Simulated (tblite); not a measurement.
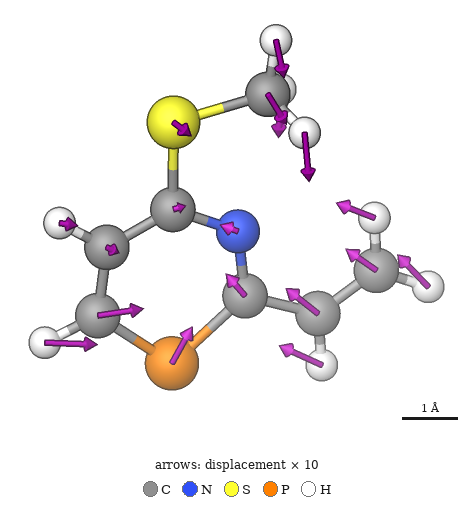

This is a relaxation of C7H8NPS. The starting structure is drawn; purple arrows show the displacements, magnified 10 times. The two geometries are superimposed by the best rigid fit.

The picture is a ball-and-stick view, seen at a tilt.

Level of theory: GFN2-xTB geometry optimisation, gas phase in tblite. 

Q: What did the optimiser do to the structure, and how much energy did it gain?

A: Over 36 geometry steps the energy falls by 36.0 kJ/mol. The largest moves after the best rigid fit, 0.10 Å, are those of H atoms. By element the largest moves are H 0.10 Å, C 0.09 Å, P 0.08 Å, S 0.05 Å, N 0.04 Å. Near-neighbour distances that change, for instance: C–P 1.832 → 1.745 Å, C–P 1.836 → 1.763 Å, C–N 1.371 → 1.313 Å, C–S 1.797 → 1.758 Å. Bond angles that change, for instance: C–C–H 117.5° → 120.8°, H–C–H 108.0° → 110.9°, S–C–H 109.0° → 106.7°.

Run time: the GFN2-xTB geometry optimisation behind this (18 atoms in its input) needed 0.39 s of wall time on one thread of Intel Xeon Platinum 8375C, with a peak memory of 0.18 GiB. The host was shared, so the time is rough.
